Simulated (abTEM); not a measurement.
# Electron beams through NaF along [001]

NaF, cubic, space group Fm3̄m (No. 225), with a = 4.663 Å. A parallel beam of 200 keV electrons enters along [001]; the intensities behind ever thicker crystals come from a multislice simulation (abTEM) with the atoms at rest. Each diffracted beam stands for itself alone; its equivalents by symmetry are as strong.

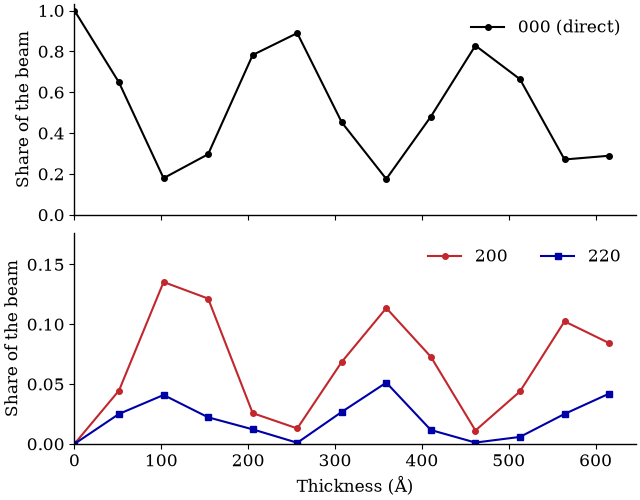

The direct beam falls to 18 % near 103 Å and is back at 89 % near 256 Å. This swing comes from repeated scattering: what leaves the direct beam returns to it further down. The strongest diffracted beam, 200, reaches 13.5 % at 103 Å.

Cost of the run (abTEM, diffraction pattern, NaF): 13 s of wall time on 1 thread of Arm Neoverse V1, shared host.
